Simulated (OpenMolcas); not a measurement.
# C6H5I (iodobenzene): a chain of runs

Aim: the energy (HF/ANO-RCC-MB), then a single-point energy (CASSCF(10,10)/ANO-RCC-VDZ), then the energy (CASPT2(10,10)/ANO-RCC-VDZ) of C6H5I (iodobenzene). 

The results are computed with OpenMolcas 26.06.

## Step 1: The molecule

C6H5I has 12 atoms, charge 0, and is taken as a singlet. SMILES: `Ic1ccccc1`. The shape is that of a GFN2-xTB optimisation.

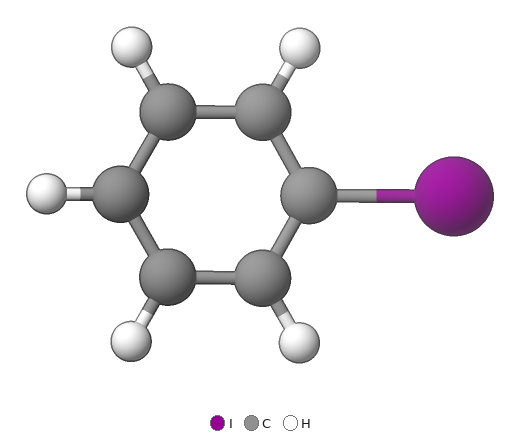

Viewed from a chosen angle; iodine purple, carbon grey, hydrogen white.

## Step 2: The energy at HF/ANO-RCC-MB (DKH2) (run 1)

step1.input

```
* C6H5I Hartree-Fock
>>> EXPORT MOLCAS_PRINT=2
&GATEWAY
Coord
12
angstrom
I       -0.795590      -3.244000      -0.661810
C       -0.299760      -1.225110      -0.248220
C       -0.628630      -0.682340       0.980200
C       -0.302310       0.637610       1.241750
C        0.343850       1.401600       0.284950
C        0.665640       0.843930      -0.941160
C        0.344250      -0.474930      -1.214620
H       -1.131720      -1.277550       1.727070
H       -0.555330       1.066950       2.199740
H        0.595370       2.430350       0.494160
H        1.168450       1.433930      -1.692740
H        0.595790      -0.910440      -2.169310
Basis=ANO-RCC-MB
Group=NoSym
&SEWARD
&SCF
PrOrbitals=1 1
```

On the command line:

```sh
$ export MOLCAS_MEM=1860
$ pymolcas step1.input > step1.log
```

The program printed:

```text
--- Start Module: gateway ---
[...]
--- Stop Module: gateway /rc=_RC_ALL_IS_WELL_ ---
--- Start Module: seward ---
[...]
      Basis functions           62
--- Stop Module: seward /rc=_RC_ALL_IS_WELL_ ---
[...]
--- Start Module: scf ---
[...]
       Convergence after  11 Iterations
[...]
::    Total SCF energy                              -7340.7720908714
[...]
      Total spin, S                                     0.0000000000
[...]
      Total electronic charge=   94.000000
      Total            charge=   -0.000000
[...]
      Dipole Moment (debye):
      Origin of the operator (angstrom)=   -0.4845   -1.9756   -0.4030
                   X=  3.2516E-01               Y=  1.3256E+00               Z=  2.7013E-01           Total=  1.3913E+00
      Quadrupole Moment (debye*angstrom):
[...]
--- Stop Module: scf /rc=_RC_ALL_IS_WELL_ ---
[...]
```

It took 13 s on 1 thread of Arm Neoverse V2, shared host; peak memory 0.42 GiB.

## Step 3: A single-point energy at CASSCF(10,10)/ANO-RCC-VDZ (DKH2, RICD fitting) (run 2)

step2.input

```
* C6H5I CASSCF

&GATEWAY
 Coord
 12
 angstrom
 I       -0.795590      -3.244000      -0.661810
 C       -0.299760      -1.225110      -0.248220
 C       -0.628630      -0.682340       0.980200
 C       -0.302310       0.637610       1.241750
 C        0.343850       1.401600       0.284950
 C        0.665640       0.843930      -0.941160
 C        0.344250      -0.474930      -1.214620
 H       -1.131720      -1.277550       1.727070
 H       -0.555330       1.066950       2.199740
 H        0.595370       2.430350       0.494160
 H        1.168450       1.433930      -1.692740
 H        0.595790      -0.910440      -2.169310
 Basis = ANO-RCC-MB
 Group = NoSym

&SEWARD

&RASSCF
 FileOrb = $CurrDir/step1.ScfOrb
 Spin = 1
 Nactel = 10 0 0
 Inactive = 42
 Ras2 = 10
 OrbListing = Nothing
>>> COPY $Project.RunFile RUNFIL1
>>> COPY $Project.RasOrb INPORB

&GATEWAY
 Coord
 12
 angstrom
 I       -0.795590      -3.244000      -0.661810
 C       -0.299760      -1.225110      -0.248220
 C       -0.628630      -0.682340       0.980200
 C       -0.302310       0.637610       1.241750
 C        0.343850       1.401600       0.284950
 C        0.665640       0.843930      -0.941160
 C        0.344250      -0.474930      -1.214620
 H       -1.131720      -1.277550       1.727070
 H       -0.555330       1.066950       2.199740
 H        0.595370       2.430350       0.494160
 H        1.168450       1.433930      -1.692740
 H        0.595790      -0.910440      -2.169310
 Basis = ANO-RCC-VDZ
 Group = NoSym
 RICD

&SEWARD
>>> COPY $Project.RunFile RUNFIL2

&EXPBAS

&RASSCF
 FileOrb = $Project.ExpOrb
 Spin = 1
 Nactel = 10 0 0
 Inactive = 42
 Ras2 = 10
 OrbListing = Nothing
```

On the command line:

```sh
$ export MOLCAS_MEM=1860
$ pymolcas step2.input > step2.log
```

The program printed:

```text
--- Start Module: gateway ---
[...]
--- Stop Module: gateway /rc=_RC_ALL_IS_WELL_ ---
[...]
      Basis functions           62
[...]
      Number of active orbitals                 10
[...]
      Spin quantum number                      0.0
[...]
      Active orbitals                           10
[...]
      Number of CSFs                         19404
[...]
      Number of root(s) required                 1
[...]
      Convergence after 27 iterations
[...]
      printout of CI-coefficients larger than  0.05 for root  1
      energy=   -7340.909609
      conf/sym  1111111111     Coeff  Weight
             1  2222200000  -0.91665 0.84025
            63  22u2du00d0  -0.11046 0.01220
            79  2u22d0u0d0  -0.11171 0.01248
           116  2220200002   0.05565 0.00310
           162  2202220000   0.14471 0.02094
           178  2ud22ud000   0.12376 0.01532
[...]
      Natural orbitals and occupation numbers for root  1
      sym 1:   1.948211   1.884257   1.890997   1.982852   1.954671   0.109234   0.116069   0.051888   0.044793   0.017028
      ************************************************************************************************************************
      *                                                    Final results                                                     *
[...]
::    RASSCF root number  1 Total energy:  -7340.90960949
[...]
      Basis functions           95
[...]
--- Start Module: expbas ---
[...]
--- Stop Module: expbas /rc=_RC_ALL_IS_WELL_ ---
--- Start Module: rasscf ---
[...]
      Convergence after 11 iterations
[...]
      Natural orbitals and occupation numbers for root  1
      sym 1:   1.954354   1.898774   1.907103   1.982062   1.958806   0.093841   0.102497   0.045920   0.039032   0.017611
      ************************************************************************************************************************
      *                                                    Final results                                                     *
[...]
::    RASSCF root number  1 Total energy:  -7341.14449467
[...]
      Total electronic charge=   94.000000
      Total            charge=   -0.000000
[...]
      Dipole Moment (debye):
      Origin of the operator (angstrom)=   -0.4845   -1.9756   -0.4030
                   X=  4.5008E-01               Y=  1.8212E+00               Z=  3.6147E-01           Total=  1.9105E+00
      Quadrupole Moment (debye*angstrom):
[...]
--- Stop Module: rasscf /rc=_RC_ALL_IS_WELL_ ---
[...]
```

Wall time 30 s (1 thread of Arm Neoverse V2, shared host); peak memory 0.42 GiB.

## Step 4: The energy at CASPT2(10,10)/ANO-RCC-VDZ (DKH2, RICD fitting, ipea shift 0.25 Eh, pt2 variant SS) (run 3)

step3.inp

```
* C6H5I CASPT2

&gateway
 coord
 12
 angstrom
 I       -0.795590      -3.244000      -0.661810
 C       -0.299760      -1.225110      -0.248220
 C       -0.628630      -0.682340       0.980200
 C       -0.302310       0.637610       1.241750
 C        0.343850       1.401600       0.284950
 C        0.665640       0.843930      -0.941160
 C        0.344250      -0.474930      -1.214620
 H       -1.131720      -1.277550       1.727070
 H       -0.555330       1.066950       2.199740
 H        0.595370       2.430350       0.494160
 H        1.168450       1.433930      -1.692740
 H        0.595790      -0.910440      -2.169310
 basis
 ANO-RCC-VDZ
 group
 NoSym
 ricd

&seward

&rasscf
 fileorb
 $CurrDir/step2.RasOrb
 spin
 1
 nactel
 10 0 0
 inactive
 42
 ras2
 10
 orblisting
 Nothing

&caspt2
 imaginary
 0.2
```

On the command line:

```sh
$ export MOLCAS_MEM=1860
$ pymolcas step3.inp > step3.log
```

The program printed:

```text
--- Start Module: gateway ---
[...]
--- Stop Module: gateway /rc=_RC_ALL_IS_WELL_ ---
[...]
      Basis functions           95
[...]
--- Start Module: rasscf ---
[...]
      Number of active orbitals                 10
[...]
      Spin quantum number                      0.0
[...]
      Active orbitals                           10
[...]
      Number of CSFs                         19404
[...]
      Number of root(s) required                 1
[...]
      Convergence after  7 iterations
[...]
      printout of CI-coefficients larger than  0.05 for root  1
      energy=   -7341.144495
      conf/sym  1111111111     Coeff  Weight
             1  2222200000  -0.92647 0.85835
            63  22u2du00d0  -0.10305 0.01062
            79  2u22d0u0d0  -0.10502 0.01103
           116  2220200002   0.06101 0.00372
           162  2202220000   0.13231 0.01751
           178  2ud22ud000   0.10979 0.01205
[...]
      Natural orbitals and occupation numbers for root  1
      sym 1:   1.954355   1.898775   1.907102   1.982063   1.958807   0.093842   0.102496   0.045919   0.039031   0.017610
      ************************************************************************************************************************
      *                                                    Final results                                                     *
[...]
::    RASSCF root number  1 Total energy:  -7341.14449467
[...]
      Total electronic charge=   94.000000
      Total            charge=   -0.000000
[...]
      Dipole Moment (debye):
      Origin of the operator (angstrom)=   -0.4845   -1.9756   -0.4030
                   X=  4.5008E-01               Y=  1.8212E+00               Z=  3.6149E-01           Total=  1.9105E+00
      Quadrupole Moment (debye*angstrom):
[...]
--- Stop Module: rasscf /rc=_RC_ALL_IS_WELL_ ---
[...]
--- Start Module: caspt2 ---
[...]
      E2 (Variational):          -0.4318770238
      Total energy:           -7341.5763716919
[...]
      Reference weight:           0.85700
[...]
::    CASPT2 Root  1     Total energy:  -7341.57637169
[...]
--- Stop Module: caspt2 /rc=_RC_ALL_IS_WELL_ ---
[...]
```

Run time: 20 s. Hardware: 1 thread of Arm Neoverse V2, shared host; peak memory 0.33 GiB.

## Step 5: Outcome

| quantity | value |
| --- | --- |
| run 1, HF/ANO-RCC-MB: total energy | -7340.77209 Eh |
| run 1, HF/ANO-RCC-MB: dipole moment | 1.39 D |
| run 1, HF/ANO-RCC-MB: HOMO energy | -9.90 eV |
| run 1, HF/ANO-RCC-MB: LUMO energy | 3.26 eV |
| run 1, HF/ANO-RCC-MB: HOMO–LUMO gap | 13.16 eV |
| run 2, CASSCF(10,10)/ANO-RCC-VDZ: total energy | -7341.14449 Eh |
| run 2, CASSCF(10,10)/ANO-RCC-VDZ: dipole moment (CASSCF density) | 1.91 D |
| run 3, CASPT2(10,10)/ANO-RCC-VDZ: total energy | -7341.57637 Eh |
| run 3, CASPT2(10,10)/ANO-RCC-VDZ: dipole moment (CASSCF density) | 1.91 D |

**Reading.** Mulliken charges (run 1, HF/ANO-RCC-MB) run from -0.17 on C5 to +0.18 on H8; they depend strongly on the basis.
